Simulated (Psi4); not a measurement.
C3H6Sn: single-point calculation

C3H6Sn, computed with MP2/def2-SVP, RHF, core potentials def2 (Psi4 1.11).

The geometry comes from this level: PBE0-D4/def2-TZVP.

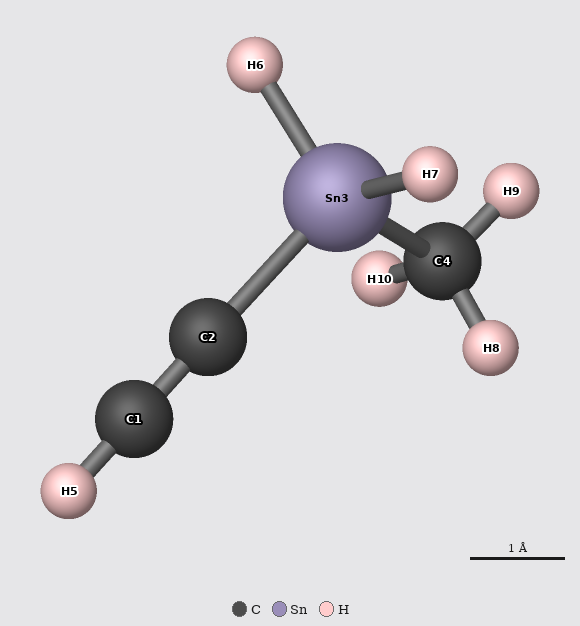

**Figure 1.** The structure (ball-and-stick view, seen at a tilt; atoms are numbered from 1 in the order of the input). Sticks mark near contacts. Bond lengths as drawn: C–C 1.21 Å, C–H 1.07 to 1.09 Å, C–Sn 2.09 to 2.13 Å and H–Sn 1.71 Å.

Input (calc.dat):
```
memory 1600 MB

molecule {
  0 1
  C      2.524000    -0.118200    -1.254200
  C      1.421600     0.218900    -0.896600
  Sn    -0.488000     0.769500    -0.254800
  C     -1.171600    -0.724600     1.104700
  H      3.498000    -0.412500    -1.572500
  H     -0.356900     2.296100     0.495100
  H     -1.483700     0.872400    -1.636100
  H     -1.203500    -1.689500     0.599400
  H     -2.169100    -0.475900     1.467200
  H     -0.487700    -0.787400     1.950700
  symmetry c1
}

set {
  basis def2-SVP
  scf_type df
  num_frozen_docc 7
  guess core
}

e_tot, wfn = energy('mp2', return_wfn=True)
print_variables()
```

Hardware: 1 thread of Intel Xeon (Granite Rapids), 16 GiB of memory available, shared host.

Command:
```bash
psi4 -n 1 calc.dat calc.out
```

Log:
```
Psi4 1.11 release

   => Loading Basis Set <=

    Name: DEF2-SVP
    Role: ORBITAL
    Keyword: BASIS

    !!!  WARNING: ECP capability is in beta. Please check occupations closely.  !!!

         ---------------------------------------------------------
                                   SCF
                              RHF Reference
                        1 Threads,   1525 MiB Core
         ---------------------------------------------------------

  ==> Geometry <==

    Molecular point group: c1
    Full point group: C1

    Geometry (in Angstrom), charge = 0, multiplicity = 1:

       Center              X                  Y                   Z               Mass
    ------------   -----------------  -----------------  -----------------  -----------------
         C            2.693463142288    -0.640460247958    -0.996154321910    12.000000000000
         C            1.591063142288    -0.303360247958    -0.638554321910    12.000000000000
         SN          -0.318536857712     0.247239752042     0.003245678090   119.902201630000
         C           -1.002136857712    -1.246860247958     1.362745678090    12.000000000000
         H            3.667463142288    -0.934760247958    -1.314454321910     1.007825032230
         H           -0.187436857712     1.773839752042     0.753145678090     1.007825032230
         H           -1.314236857712     0.350139752042    -1.378054321910     1.007825032230
         H           -1.034036857712    -2.211760247958     0.857445678090     1.007825032230
         H           -1.999636857712    -0.998160247958     1.725245678090     1.007825032230
         H           -0.318236857712    -1.309660247958     2.208745678090     1.007825032230

  Running in c1 symmetry.

  Rotational constants: A =      0.27393  B =      0.08345  C =      0.06677 [cm^-1]
  Rotational constants: A =   8212.21767  B =   2501.71335  C =   2001.68916 [MHz]
  Nuclear repulsion =  168.574616853188161

  Charge       = 0
  Multiplicity = 1
  Electrons    = 46
  Nalpha       = 23
  Nbeta        = 23

  ==> Algorithm <==

  SCF Algorithm Type is DF.
  DIIS enabled.
  MOM disabled.
  Fractional occupation disabled.
  Guess Type is CORE.
  Energy threshold   = 1.00e-08
  Density threshold  = 1.00e-08
  Integral threshold = 1.00e-12

  ==> Primary Basis <==

  Basis Set: DEF2-SVP
    Blend: DEF2-SVP
    Number of shells: 46
    Number of basis functions: 98
    Number of Cartesian functions: 103
    Spherical Harmonics?: true
    Max angular momentum: 2

  Core potential: DEF2-SVP
    Number of shells: 4
    Number of ECP primitives: 18
    Number of ECP core electrons: 28
    Max angular momentum: 3

   => Loading Basis Set <=

    Name: (DEF2-SVP AUX)
    Role: JKFIT
    Keyword: DF_BASIS_SCF

  ==> Integral Setup <==

  DFHelper Memory: AOs need 0.043 GiB; user supplied 1.118 GiB.
  SCF_SUBTYPE=INCORE selected. In-core MEM_DF algorithm will be used.
  Using in-core AOs.

  ==> MemDFJK: Density-Fitted J/K Matrices <==

    J tasked:                   Yes
    K tasked:                   Yes
    wK tasked:                   No
    Memory [MiB]:              1144
    Algorithm:                 Core
    Schwarz Cutoff:           1E-12
    Mask sparsity (%):       3.7276
    Fitting Condition:        1E-10

   => Auxiliary Basis Set <=

  Basis Set: (DEF2-SVP AUX)
    Blend: DEF2-UNIVERSAL-JKFIT
    Number of shells: 157
    Number of basis functions: 551
    Number of Cartesian functions: 696
    Spherical Harmonics?: true
    Max angular momentum: 5

  Minimum eigenvalue in the overlap matrix is 8.5756176172E-04.
  Reciprocal condition number of the overlap matrix is 1.6366184555E-04.
    Using symmetric orthogonalization.

  ==> Pre-Iterations <==

  SCF Guess: Core (One-Electron) Hamiltonian.

   -------------------------------------------------------
    Irrep   Nso     Nmo     Nalpha   Nbeta   Ndocc  Nsocc
   -------------------------------------------------------
     A         98      98      23      23      23       0
   -------------------------------------------------------
    Total      98      98      23      23      23       0
   -------------------------------------------------------

  ==> Iterations <==

                           Total Energy        Delta E     RMS |[F,P]|

   @DF-RHF iter   1:  -295.57301566947768   -2.95573e+02   1.33576e-01 ADIIS
   @DF-RHF iter   2:  -238.50862561299058    5.70644e+01   8.42876e-02 ADIIS/DIIS
   @DF-RHF iter   3:  -316.62364973544788   -7.81150e+01   2.64859e-02 ADIIS/DIIS
   @DF-RHF iter   4:  -295.47842585027729    2.11452e+01   5.22554e-02 ADIIS/DIIS
   @DF-RHF iter   5:  -324.76538697078684   -2.92870e+01   2.07365e-02 ADIIS/DIIS
   @DF-RHF iter   6:  -330.15086335592440   -5.38548e+00   3.77910e-03 ADIIS/DIIS
   @DF-RHF iter   7:  -330.25683507391818   -1.05972e-01   1.36374e-03 ADIIS/DIIS
   @DF-RHF iter   8:  -330.26743330216379   -1.05982e-02   2.84413e-04 ADIIS/DIIS
   @DF-RHF iter   9:  -330.26822758526816   -7.94283e-04   1.25077e-04 ADIIS/DIIS
   @DF-RHF iter  10:  -330.26834263176079   -1.15046e-04   4.45018e-05 DIIS
   @DF-RHF iter  11:  -330.26835712435604   -1.44926e-05   1.35224e-05 DIIS
   @DF-RHF iter  12:  -330.26835922800109   -2.10365e-06   3.59831e-06 DIIS
   @DF-RHF iter  13:  -330.26835940620828   -1.78207e-07   1.14019e-06 DIIS
   @DF-RHF iter  14:  -330.26835942872844   -2.25202e-08   4.11870e-07 DIIS
   @DF-RHF iter  15:  -330.26835943341456   -4.68611e-09   1.92014e-07 DIIS
   @DF-RHF iter  16:  -330.26835943482666   -1.41210e-09   7.10227e-08 DIIS
   @DF-RHF iter  17:  -330.26835943503261   -2.05944e-10   1.17806e-08 DIIS
   @DF-RHF iter  18:  -330.26835943503551   -2.89901e-12   1.62941e-09 DIIS
  Energy and wave function converged.

  ==> Post-Iterations <==

    Orbital Energies [Eh]
    ---------------------

    Doubly Occupied:

       1A    -11.234439     2A    -11.231037     3A    -11.218680
       4A     -5.866827     5A     -4.057576     6A     -4.055663
       7A     -4.055300     8A     -1.329240     9A     -1.325271
      10A     -1.325229    11A     -1.319291    12A     -1.319162
      13A     -0.998484    14A     -0.928965    15A     -0.729022
      16A     -0.668479    17A     -0.567393    18A     -0.565682
      19A     -0.493893    20A     -0.451080    21A     -0.432065
      22A     -0.390609    23A     -0.386769

    Virtual:

      24A      0.123549    25A      0.146094    26A      0.148885
      27A      0.188443    28A      0.212796    29A      0.219049
      30A      0.224792    31A      0.242368    32A      0.257301
      33A      0.262580    34A      0.325135    35A      0.363318
      36A      0.394435    37A      0.428106    38A      0.440721
      39A      0.521535    40A      0.528322    41A      0.603886
      42A      0.617719    43A      0.664342    44A      0.728311
      45A      0.729989    46A      0.752832    47A      0.771605
      48A      0.788076    49A      0.853525    50A      0.874260
      51A      0.891197    52A      0.905583    53A      0.921834
      54A      0.933583    55A      0.973061    56A      0.980959
      57A      1.015183    58A      1.122071    59A      1.177957
      60A      1.305600    61A      1.448268    62A      1.461309
      63A      1.483904    64A      1.571902    65A      1.608502
      66A      1.730981    67A      1.797299    68A      1.801738
      69A      1.821341    70A      1.822600    71A      1.844364
      72A      1.897662    73A      2.016544    74A      2.030045
      75A      2.034810    76A      2.113575    77A      2.133776
      78A      2.142404    79A      2.195749    80A      2.254541
      81A      2.273257    82A      2.273586    83A      2.277893
      84A      2.375834    85A      2.509997    86A      2.750884
      87A      2.751031    88A      2.993041    89A      3.042788
      90A      3.052591    91A      3.056099    92A      3.273513
      93A      3.274364    94A      3.997569    95A     15.451150
      96A     15.768268    97A     16.369011    98A     52.697438

    Final Occupation by Irrep:
              A
    DOCC [    23 ]
    NA   [    23 ]
    NB   [    23 ]

  @DF-RHF Final Energy:  -330.26835943503551

   => Energetics <=

    Nuclear Repulsion Energy =            168.5746168531881608
    One-Electron Energy =                -867.7856355352556648
    Two-Electron Energy =                 368.9426592470320543
    Total Energy =                       -330.2683594350355065

Computation Completed

Properties will be evaluated at   0.000000,   0.000000,   0.000000 [a0]

Properties computed using the SCF density matrix

 Multipole Moments:

 ------------------------------------------------------------------------------------
     Multipole            Electronic (a.u.)      Nuclear  (a.u.)        Total (a.u.)
 ------------------------------------------------------------------------------------

 L = 1.  Multiply by 2.5417464519 to convert [e a0] to [Debye]
 Dipole X            :        -21.9107367           21.7326149           -0.1781218
 Dipole Y            :         20.6649386          -20.8534517           -0.1885131
 Dipole Z            :         -2.2208205            2.4409615            0.2201410
 Magnitude           :                                                    0.3401862

 ------------------------------------------------------------------------------------

	total time  =          1 seconds =       0.02 minutes

  //>>>>>>>>>>>>>>>>>>>>>>>>>>>>>>>>>>>//
  //               DFMP2               //
  //<<<<<<<<<<<<<<<<<<<<<<<<<<<<<<<<<<<//

   => Loading Basis Set <=

    Name: (DEF2-SVP AUX)
    Role: RIFIT
    Keyword: DF_BASIS_MP2

	 --------------------------------------------------------
	                          DF-MP2
	      2nd-Order Density-Fitted Moller-Plesset Theory
	              RMP2 Wavefunction,   1 Threads

	 --------------------------------------------------------

   => Auxiliary Basis Set <=

  Basis Set: (DEF2-SVP AUX)
    Blend: DEF2-SVP-RI
    Number of shells: 114
    Number of basis functions: 342
    Number of Cartesian functions: 400
    Spherical Harmonics?: true
    Max angular momentum: 4

	 --------------------------------------------------------
	                 NBF =    98, NAUX =   342
	 --------------------------------------------------------
	   CLASS    FOCC     OCC    AOCC    AVIR     VIR    FVIR
	   PAIRS       7      23      16      75      75       0
	 --------------------------------------------------------

	-----------------------------------------------------------
	 ==================> DF-MP2 Energies <====================
	-----------------------------------------------------------
	 Reference Energy          =    -330.2683594350355065 [Eh]
	 Singles Energy            =      -0.0000000000000000 [Eh]
	 Same-Spin Energy          =      -0.1195743695263878 [Eh]
	 Opposite-Spin Energy      =      -0.3923192401566702 [Eh]
	 Correlation Energy        =      -0.5118936096830581 [Eh]
	 Total Energy              =    -330.7802530447185632 [Eh]
	-----------------------------------------------------------
	 ================> DF-SCS-MP2 Energies <==================
	-----------------------------------------------------------
	 SCS Same-Spin Scale       =       0.3333333333333333 [-]
	 SCS Opposite-Spin Scale   =       1.2000000000000000 [-]
	 SCS Same-Spin Energy      =      -0.0398581231754626 [Eh]
	 SCS Opposite-Spin Energy  =      -0.4707830881880043 [Eh]
	 SCS Correlation Energy    =      -0.5106412113634669 [Eh]
	 SCS Total Energy          =    -330.7790006463989698 [Eh]
	-----------------------------------------------------------

	total time  =          0 seconds =       0.00 minutes

  Variable Map:
  ----------------------------------------------------------------------------
  "CURRENT CORRELATION ENERGY"           =>      -0.511893609683
  "CURRENT ENERGY"                       =>    -330.780253044719
  "CURRENT REFERENCE ENERGY"             =>    -330.268359435036
  "CUSTOM SCS-MP2 CORRELATION ENERGY"    =>      -0.510641211363
  "CUSTOM SCS-MP2 TOTAL ENERGY"          =>    -330.779000646399
  "DD SOLVATION ENERGY"                  =>       0.000000000000
  "HF KINETIC ENERGY"                    =>     199.023037587899
  "HF POTENTIAL ENERGY"                  =>    -529.291397022935
  "HF TOTAL ENERGY"                      =>    -330.268359435036
  "HF VIRIAL RATIO"                      =>       2.659447888233
  "MP2 CORRELATION ENERGY"               =>      -0.511893609683
  "MP2 DOUBLES ENERGY"                   =>      -0.511893609683
  "MP2 OPPOSITE-SPIN CORRELATION ENERGY" =>      -0.392319240157
  "MP2 SAME-SPIN CORRELATION ENERGY"     =>      -0.119574369526
  "MP2 SINGLES ENERGY"                   =>      -0.000000000000
  "MP2 TOTAL ENERGY"                     =>    -330.780253044719
  "NUCLEAR REPULSION ENERGY"             =>     168.574616853188
  "ONE-ELECTRON ENERGY"                  =>    -867.785635535256
  "PCM POLARIZATION ENERGY"              =>       0.000000000000
  "PE ENERGY"                            =>       0.000000000000
  "SCF ITERATION ENERGY"                 =>    -330.268359435036
  "SCF ITERATIONS"                       =>      18.000000000000
  "SCF TOTAL ENERGY"                     =>    -330.268359435036
  "SCS-MP2 CORRELATION ENERGY"           =>      -0.510641211363
  "SCS-MP2 TOTAL ENERGY"                 =>    -330.779000646399
  "TWO-ELECTRON ENERGY"                  =>     368.942659247032

  Array Variable Map:
  ----------------------------------------------------------------------------
  "CURRENT DIPOLE"                       =>      -0.178121760969 ... 0.220141038097 1 by 3
  "SCF DIPOLE"                           =>      -0.178121760969 ... 0.220141038097 1 by 3
  "SCF TOTAL ENERGIES"                   =>    -295.573015669478 ... -330.268359435036 1 by 18

    Psi4 run time: 0:00:01.42
```

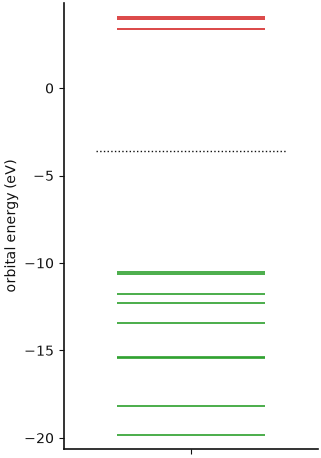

**Figure 2.** Orbital energies near the frontier (SCF reference); the dotted line parts filled from empty levels, and levels within 0.02 eV of each other stand side by side. Highest filled −10.52 eV, lowest empty 3.36 eV, 13.88 eV apart.

Key numbers:

```csv
quantity,value
outcome,converged
total energy,−330.780253 hartree
SCF energy,−330.268359 hartree
MP2 energy,−330.780253 hartree
correlation energy,−0.511894 hartree
basis functions,98
HOMO of the SCF reference,−10.52 eV
LUMO of the SCF reference,3.36 eV
wall time,2.2 s
peak memory,0.23 GiB
```
